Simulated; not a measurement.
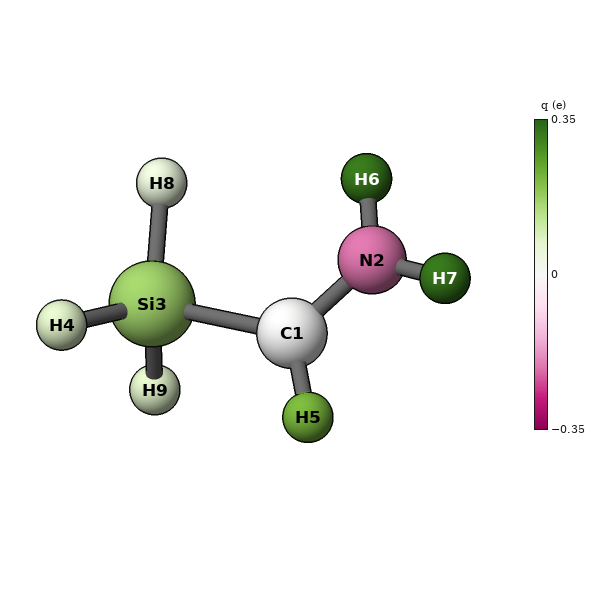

Atoms are coloured by their Mulliken charges. Charge +1, singlet. The computed structure is the end point of a PBE0-D4/def2-TZVP optimisation. No frequency run is at hand to confirm it as a minimum. Level of theory: RKS PBE0-D4/def2-TZVP.

Question: Which atom carries the highest charge (most positive or least negative)?

Answer: H7 (0.32 e).

Question: And the lowest?

Answer: N2 (−0.21 e).

List the Mulliken charges.

```tsv
atom	value (e)
C1	0.00
N2	−0.21
Si3	0.16
H4	0.07
H5	0.21
H6	0.31
H7	0.32
H8	0.05
H9	0.07
```

Mulliken values depend strongly on the basis set and can even reverse the polarity of a bond.

Timing: the PBE0-D4/def2-TZVP run behind this (9 atoms in its input) needed 6.5 s of wall time on 2 threads of AMD EPYC 9R45. The host was shared with other jobs. The program was a development build.
